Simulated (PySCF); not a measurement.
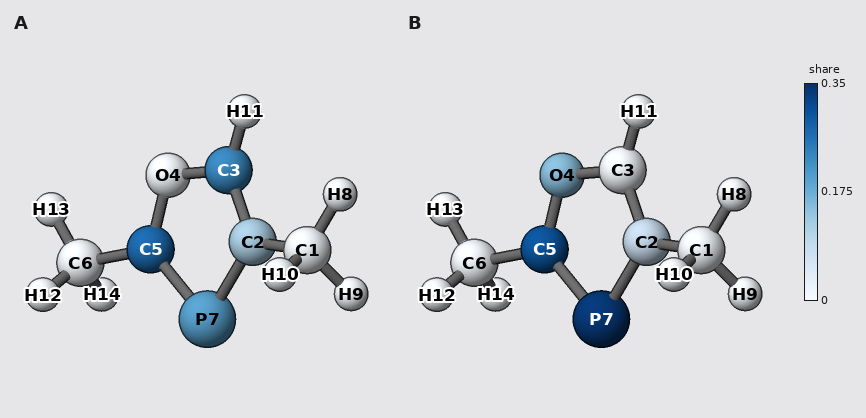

Each panel colours the atoms by their Löwdin share in one orbital (up to four of the largest shares; other atoms are shown as zero). Geometry: a distorted geometry made from a computed GFN2-xTB structure, not a minimum. Method: ωB97X-D/def2-SVPD (PySCF 2.14.0).

The panels show the HOMO, LUMO, in some order. Which is which?

Answer. A: HOMO, −7.98 eV; C5 0.27, C3 0.23, P7 0.19, C2 0.11
B: LUMO, 1.03 eV; P7 0.34, C5 0.30, O4 0.15, C2 0.08

Run time: the TDDFT wB97X-D/def2-SVPD run behind this (14 atoms in its input) took 31 s on one thread of Arm Neoverse V1, with a peak memory of 0.87 GiB. The host was shared with other jobs, which can slow a run.
